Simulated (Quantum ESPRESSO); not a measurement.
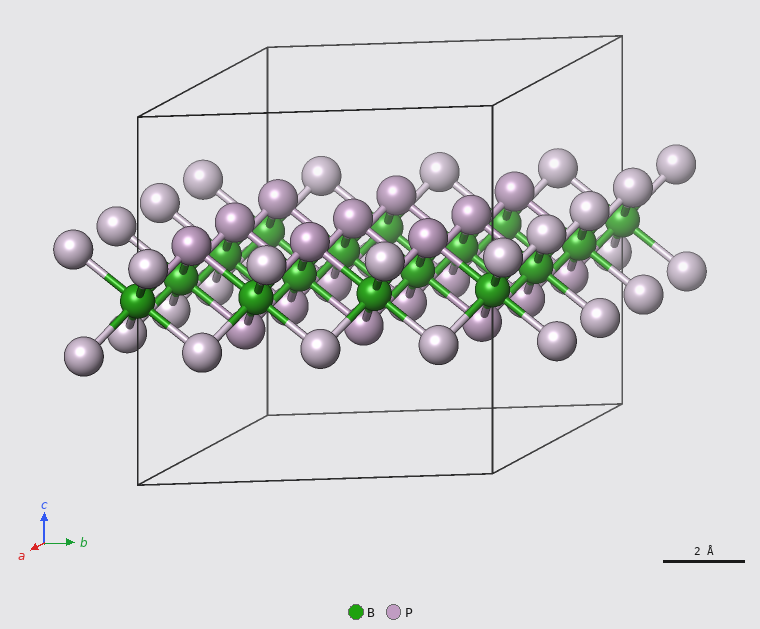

Fig. 1: The input geometry (ball-and-stick view of the 3 × 3 repeat of the cell, with the vacuum cut short, seen slightly off an axis; neighbours outside the cell are drawn fainter). An atom can appear more than once, as a periodic image. Near neighbours in the periodic cell (some may lie outside the picture): B has 6 P at 2.08 Å; P has 3 B at 2.08 Å.

**Geometry relaxation, with input and output: BP₂ (part 1 of 2)**

BP₂ (3 atoms in the cell), computed with Kohn-Sham DFT of a periodic cell, PBEsol with D3(BJ), PseudoDojo 0.4 SR PBEsol stringent, no spin polarisation (Quantum ESPRESSO 7.5).

Input:
```
&CONTROL
  calculation = 'relax'
  prefix = 'pwscf'
  outdir = './tmp'
  pseudo_dir = './pseudo'
  tprnfor = .true.
  disk_io = 'low'
  nstep = 40
  forc_conv_thr = 0.001
  etot_conv_thr = 0.0001
  max_seconds = 1613
/
&SYSTEM
  ibrav = 0
  nat = 3
  ntyp = 2
  ecutwfc = 76
  nbnd = 12
  occupations = 'smearing'
  smearing = 'mv'
  degauss = 0.00999582
  vdw_corr = 'grimme-d3'
  dftd3_version = 4
/
&ELECTRONS
  conv_thr = 6d-08
  electron_maxstep = 150
  mixing_beta = 0.3
  mixing_mode = 'local-TF'
/
&IONS
  upscale = 10
  ion_dynamics = 'bfgs'
/
ATOMIC_SPECIES
B     10.8100 B.upf
P     30.9738 P.upf
CELL_PARAMETERS angstrom
   2.9756400000    0.0000000000    0.0000000000
  -1.4878200000    2.5769800000    0.0000000000
   0.0000000000    0.0000000000   29.0535300000
ATOMIC_POSITIONS crystal
B      0.0000000000    0.0000000000    0.2757200000
P      0.6666700000    0.3333300000    0.3162800000
P      0.3333300000    0.6666700000    0.2351600000
K_POINTS automatic
10 10 1 0 0 0
```

Hardware: 2 threads of Arm Neoverse V2, 24 GiB of memory available, shared host.

Launch command:
```bash
OMP_NUM_THREADS=1 mpirun -n 2 pw.x -nk 2 -in pw.in > pw.out
```

The program's output:
```
This program is part of the open-source Quantum ESPRESSO suite
     for quantum simulation of materials; please cite
         "P. Giannozzi et al., J. Phys.:Condens. Matter 21 395502 (2009);
         "P. Giannozzi et al., J. Phys.:Condens. Matter 29 465901 (2017);
         "P. Giannozzi et al., J. Chem. Phys. 152 154105 (2020);
          URL
     in publications or presentations arising from this work. More details at

     Message from routine setup:
     using ibrav=0 with symmetry is DISCOURAGED, use correct ibrav instead

     K-points division:     npool     =       2
     Subspace diagonalization in iterative solution of the eigenvalue problem:
     a serial algorithm will be used

     G-vector sticks info
     --------------------
     sticks:   dense  smooth     PW     G-vecs:    dense   smooth      PW
     Sum         661     661    199               134681   134681   21207

     Using Slab Decomposition

     bravais-lattice index     =            0
     lattice parameter (alat)  =       5.6231  a.u.
     unit-cell volume          =    1503.4429 (a.u.)^3
     number of atoms/cell      =            3
     number of atomic types    =            2
     number of electrons       =        13.00
     number of Kohn-Sham states=           12
     kinetic-energy cutoff     =      76.0000  Ry
     charge density cutoff     =     304.0000  Ry
     scf convergence threshold =      6.0E-08
     mixing beta               =       0.3000
     number of iterations used =            8  local-TF  mixing
     energy convergence thresh.=      1.0E-04
     force convergence thresh. =      1.0E-03
     Exchange-correlation= PBESOL
                           (   1   4  10   8   0   0   0)
     nstep                     =           40

     celldm(1)=   5.623145  celldm(2)=   0.000000  celldm(3)=   0.000000
     celldm(4)=   0.000000  celldm(5)=   0.000000  celldm(6)=   0.000000

     crystal axes: (cart. coord. in units of alat)
               a(1) = (   1.000000   0.000000   0.000000 )
               a(2) = (  -0.500000   0.866025   0.000000 )
               a(3) = (   0.000000   0.000000   9.763792 )

     reciprocal axes: (cart. coord. in units 2 pi/alat)
               b(1) = (  1.000000  0.577350 -0.000000 )
               b(2) = (  0.000000  1.154700  0.000000 )
               b(3) = (  0.000000 -0.000000  0.102419 )

     PseudoPot. # 1 for B  read from file:
     B.upf
     Pseudo is Norm-conserving + core correction, Zval =  3.0
     Generated using ONCVPSP code by D. R. Hamann
     Using radial grid of 1534 points,  4 beta functions with:
                l(1) =   0
                l(2) =   0
                l(3) =   1
                l(4) =   1

     PseudoPot. # 2 for P  read from file:
     P.upf
     Pseudo is Norm-conserving + core correction, Zval =  5.0
     Generated using ONCVPSP code by D. R. Hamann
     Using radial grid of 1298 points,  6 beta functions with:
                l(1) =   0
                l(2) =   0
                l(3) =   1
                l(4) =   1
                l(5) =   2
                l(6) =   2

     atomic species   valence    mass     pseudopotential
     B                 3.00    10.81000     B ( 1.00)
     P                 5.00    30.97380     P ( 1.00)

      2 Sym. Ops. (no inversion) found

   Cartesian axes

     site n.     atom                  positions (alat units)
         1        B      tau(   1) = (   0.0000000   0.0000000   2.6920727  )
         2        P      tau(   2) = (   0.5000050   0.2886723   3.0880921  )
         3        P      tau(   3) = (  -0.0000050   0.5773532   2.2960533  )

     --------------------------------------------
     DFT-D3 Dispersion Correction (3-body terms):
     --------------------------------------------
       Reference C6 values for interpolation:

         atom   Coordination number   C6
         B          0.000           214.36
         B          0.971           150.74
         B          1.944           106.23
         B          2.913            62.89
         B          4.586            56.06
         P          0.000           383.38
         P          0.995           361.25
         P          2.010           351.11
         P          2.986           303.38

       Values used:

         atom   Coordination number  R0_AB[au]  C6      C8
         B          5.844            3.039     56.06   2233.91
         P          7.173            3.309    303.38  16807.02
         P          7.173            3.309    303.38  16807.02

         Molecular C6 ( Ry / a.u.^6 ) =      1788.07

     number of k points=    31  Marzari-Vanderbilt smearing, width (Ry)=  0.0100
                       cart. coord. in units 2pi/alat
        k(    1) = (   0.0000000   0.0000000   0.0000000), wk =   0.0200000
        k(    2) = (   0.0000000   0.1154700   0.0000000), wk =   0.0800000
        k(    3) = (   0.0000000   0.2309401   0.0000000), wk =   0.0800000
        k(    4) = (   0.0000000   0.3464101   0.0000000), wk =   0.0800000
        k(    5) = (   0.0000000   0.4618802   0.0000000), wk =   0.0800000
        k(    6) = (   0.0000000  -0.5773502   0.0000000), wk =   0.0400000
        k(    7) = (   0.1000000   0.1732051   0.0000000), wk =   0.0400000
        k(    8) = (   0.1000000   0.2886751   0.0000000), wk =   0.0800000
        k(    9) = (   0.1000000   0.4041452   0.0000000), wk =   0.0800000
        k(   10) = (   0.1000000   0.5196152   0.0000000), wk =   0.0800000
        k(   11) = (   0.2000000   0.3464101   0.0000000), wk =   0.0400000
        k(   12) = (   0.2000000   0.4618802   0.0000000), wk =   0.0800000
        k(   13) = (   0.2000000   0.5773502   0.0000000), wk =   0.0800000
        k(   14) = (   0.3000000   0.5196152   0.0000000), wk =   0.0400000
        k(   15) = (  -0.1000000   0.0577350   0.0000000), wk =   0.0400000
        k(   16) = (  -0.2000000   0.1154700   0.0000000), wk =   0.0400000
        k(   17) = (  -0.3000000   0.1732051   0.0000000), wk =   0.0400000
        k(   18) = (  -0.4000000   0.2309401   0.0000000), wk =   0.0400000
        k(   19) = (   0.5000000  -0.2886751   0.0000000), wk =   0.0200000
        k(   20) = (  -0.1000000   0.1732051   0.0000000), wk =   0.0800000
        k(   21) = (  -0.1000000   0.2886751   0.0000000), wk =   0.0800000
        k(   22) = (  -0.2000000   0.2309401   0.0000000), wk =   0.0800000
        k(   23) = (  -0.1000000   0.4041452   0.0000000), wk =   0.0800000
        k(   24) = (  -0.3000000   0.2886751   0.0000000), wk =   0.0800000
        k(   25) = (  -0.1000000   0.5196152   0.0000000), wk =   0.0800000
        k(   26) = (  -0.4000000   0.3464101   0.0000000), wk =   0.0800000
        k(   27) = (  -0.2000000   0.3464101   0.0000000), wk =   0.0800000
        k(   28) = (  -0.2000000   0.4618802   0.0000000), wk =   0.0800000
        k(   29) = (  -0.3000000   0.4041452   0.0000000), wk =   0.0800000
        k(   30) = (  -0.4000000   0.4618802   0.0000000), wk =   0.0400000
        k(   31) = (  -0.3000000   0.5196152   0.0000000), wk =   0.0800000

     Dense  grid:   134681 G-vectors     FFT dimensions: (  32,  32, 320)

     Initial potential from superposition of free atoms

     starting charge      12.9995, renormalised to      13.0000

     negative rho (up, down):  5.479E-05 0.000E+00
     Starting wfcs are   12 randomized atomic wfcs

     Self-consistent Calculation

     iteration #  1     ecut=    76.00 Ry     beta= 0.30
     Davidson diagonalization with overlap
     ethr =  1.00E-02,  avg # of iterations =  6.2

     negative rho (up, down):  1.082E-08 0.000E+00

     total energy              =     -33.47093137 Ry
     estimated scf accuracy    <       0.27302064 Ry

     iteration #  2     ecut=    76.00 Ry     beta= 0.30
     Davidson diagonalization with overlap
     ethr =  2.10E-03,  avg # of iterations =  1.1

     total energy              =     -33.42754026 Ry
     estimated scf accuracy    <       0.13459926 Ry

     iteration #  3     ecut=    76.00 Ry     beta= 0.30
     Davidson diagonalization with overlap
     ethr =  1.04E-03,  avg # of iterations =  2.4

     total energy              =     -33.45165435 Ry
     estimated scf accuracy    <       0.00621918 Ry

     iteration #  4     ecut=    76.00 Ry     beta= 0.30
     Davidson diagonalization with overlap
     ethr =  4.78E-05,  avg # of iterations =  8.2

     total energy              =     -33.45133176 Ry
     estimated scf accuracy    <       0.00450264 Ry

     iteration #  5     ecut=    76.00 Ry     beta= 0.30
     Davidson diagonalization with overlap
     ethr =  3.46E-05,  avg # of iterations =  2.9

     total energy              =     -33.45174391 Ry
     estimated scf accuracy    <       0.00121894 Ry

     iteration #  6     ecut=    76.00 Ry     beta= 0.30
     Davidson diagonalization with overlap
     ethr =  9.38E-06,  avg # of iterations =  4.0

     total energy              =     -33.45153361 Ry
     estimated scf accuracy    <       0.00094809 Ry

     iteration #  7     ecut=    76.00 Ry     beta= 0.30
     Davidson diagonalization with overlap
     c_bands:  1 eigenvalues not converged
     c_bands:  1 eigenvalues not converged
     ethr =  7.29E-06,  avg # of iterations =  5.4

     total energy              =     -33.45151637 Ry
     estimated scf accuracy    <       0.00068160 Ry

     iteration #  8     ecut=    76.00 Ry     beta= 0.30
     Davidson diagonalization with overlap
     ethr =  5.24E-06,  avg # of iterations =  1.8

     negative rho (up, down):  2.037E-03 0.000E+00

     total energy              =     -33.45151204 Ry
     estimated scf accuracy    <       0.00047941 Ry

     iteration #  9     ecut=    76.00 Ry     beta= 0.30
     Davidson diagonalization with overlap
     ethr =  3.69E-06,  avg # of iterations =  4.8

     negative rho (up, down):  2.711E-03 0.000E+00

     total energy              =     -33.45146430 Ry
     estimated scf accuracy    <       0.00042054 Ry

     iteration # 10     ecut=    76.00 Ry     beta= 0.30
     Davidson diagonalization with overlap
     ethr =  3.23E-06,  avg # of iterations =  4.1

     negative rho (up, down):  4.569E-03 0.000E+00

     total energy              =     -33.45144909 Ry
     estimated scf accuracy    <       0.00043895 Ry

     iteration # 11     ecut=    76.00 Ry     beta= 0.30
     Davidson diagonalization with overlap
     ethr =  3.23E-06,  avg # of iterations =  6.5

     negative rho (up, down):  3.979E-03 0.000E+00

     total energy              =     -33.45154321 Ry
     estimated scf accuracy    <       0.00017962 Ry

     iteration # 12     ecut=    76.00 Ry     beta= 0.30
     Davidson diagonalization with overlap
     ethr =  1.38E-06,  avg # of iterations =  3.1

     negative rho (up, down):  1.775E-03 0.000E+00

     total energy              =     -33.45145939 Ry
     estimated scf accuracy    <       0.00012305 Ry

     iteration # 13     ecut=    76.00 Ry     beta= 0.30
     Davidson diagonalization with overlap
     ethr =  9.47E-07,  avg # of iterations =  6.2

     negative rho (up, down):  1.315E-03 0.000E+00

     total energy              =     -33.45148490 Ry
     estimated scf accuracy    <       0.00001556 Ry

     iteration # 14     ecut=    76.00 Ry     beta= 0.30
     Davidson diagonalization with overlap
     ethr =  1.20E-07,  avg # of iterations =  2.8

     negative rho (up, down):  1.790E-04 0.000E+00

     total energy              =     -33.45148521 Ry
     estimated scf accuracy    <       0.00000969 Ry

     iteration # 15     ecut=    76.00 Ry     beta= 0.30
     Davidson diagonalization with overlap
     c_bands:  1 eigenvalues not converged
     c_bands:  1 eigenvalues not converged
     ethr =  7.45E-08,  avg # of iterations =  8.0

     negative rho (up, down):  1.027E-04 0.000E+00

     total energy              =     -33.45148619 Ry
     estimated scf accuracy    <       0.00000079 Ry

     iteration # 16     ecut=    76.00 Ry     beta= 0.30
     Davidson diagonalization with overlap
     ethr =  6.10E-09,  avg # of iterations =  1.9

     End of self-consistent calculation

          k = 0.0000 0.0000 0.0000 ( 16899 PWs)   bands (ev):

   -18.7016 -14.7885  -8.2247  -3.8381  -2.3323  -2.3321  -0.0853  -0.0852
     1.8334   2.2622   2.4220   2.8989

          k = 0.0000 0.1155 0.0000 ( 16819 PWs)   bands (ev):

   -18.5049 -14.5922  -8.0484  -3.7845  -3.6398  -3.0213  -0.8222   0.3355
     2.0491   2.4507   2.6464   2.8064

          k = 0.0000 0.2309 0.0000 ( 16763 PWs)   bands (ev):

   -17.9172 -14.0146  -7.5371  -6.2925  -4.0916  -3.4795  -2.4098   0.3264
     1.2980   2.7259   3.0054   3.3270

          k = 0.0000 0.3464 0.0000 ( 16794 PWs)   bands (ev):

   -16.9485 -13.1226  -8.8252  -6.8203  -4.9594  -4.9414  -2.4938  -0.1479
     0.1285   2.6446   3.5412   3.8417

          k = 0.0000 0.4619 0.0000 ( 16826 PWs)   bands (ev):

   -15.6301 -12.5228 -10.4406  -7.5820  -5.5032  -5.3117  -2.2751  -0.7087
    -0.5448   1.6248   3.0077   4.9557

          k = 0.0000-0.5774 0.0000 ( 16830 PWs)   bands (ev):

   -14.3557 -13.5239  -9.6122  -9.2631  -5.6874  -4.6965  -2.5963  -0.9561
    -0.6891   1.4570   2.8297   4.7163

          k = 0.1000 0.1732 0.0000 ( 16808 PWs)   bands (ev):

   -18.1126 -14.2047  -7.7034  -5.0719  -4.7237  -3.4792  -1.0839  -0.5044
     2.4701   2.7048   2.8699   3.0241

          k = 0.1000 0.2887 0.0000 ( 16770 PWs)   bands (ev):

   -17.3337 -13.4596  -7.5067  -7.0521  -5.9476  -3.7203  -2.2818  -1.0787
     1.6587   3.3282   3.3966   3.6856

          k = 0.1000 0.4041 0.0000 ( 16820 PWs)   bands (ev):

   -16.1851 -12.5405  -9.7545  -7.0732  -6.2180  -5.1996  -2.4243  -1.2628
     0.5860   2.4645   3.6155   4.7064

          k = 0.1000 0.5196 0.0000 ( 16845 PWs)   bands (ev):

   -14.7408 -12.8865 -10.1004  -8.5046  -6.5849  -4.8802  -2.4864  -1.7508
     0.1580   2.1979   3.0278   4.5511

          k = 0.2000 0.3464 0.0000 ( 16820 PWs)   bands (ev):

   -16.3724 -12.6215  -8.5223  -8.2307  -6.3606  -4.4835  -3.3119  -1.4794
     1.9858   2.6569   3.9827   4.4921

          k = 0.2000 0.4619 0.0000 ( 16838 PWs)   bands (ev):
```

The PBEsol+D3(BJ) relaxation behind this (3 atoms in its input) took 1.7 min (wall time) on 2 MPI ranks of Arm Neoverse V2. The machine was shared with other jobs.
